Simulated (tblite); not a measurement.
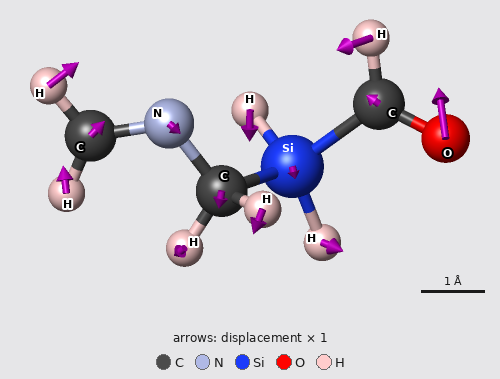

This is a relaxation of C3H7NOSi. The starting structure is drawn; purple arrows show the displacements, at their true length. The two geometries are superimposed by the best rigid fit.

The picture is a ball-and-stick view, seen at a tilt.

Method: GFN2-xTB geometry optimisation, gas phase in tblite. 

What did the optimiser do to the structure, and how much energy did it gain?

The O atom moves most after the best rigid fit: 0.92 Å. Largest moves by element: O 0.92 Å, H 0.78 Å, C 0.34 Å, N 0.25 Å, Si 0.21 Å. Among the contacts that change: C–Si 1.850 → 1.921 Å, C–N 1.297 → 1.253 Å, C–Si 1.876 → 1.919 Å, C–H 1.131 → 1.092 Å. Among the angles between lasting bonds that change: Si–C–O 118.0° → 124.2°, N–C–Si 112.5° → 106.4°, C–N–C 115.2° → 120.9°. Among other motions, groups turn about C–Si by about 40°, C–Si by about 25°. Over 92 geometry steps the energy falls by 28.3 kJ/mol.

Run time: the GFN2-xTB geometry optimisation behind this (13 atoms in its input) took 0.79 s of wall time on one thread of Arm Neoverse N1, with a peak memory of 0.18 GiB. The host was shared with other jobs.
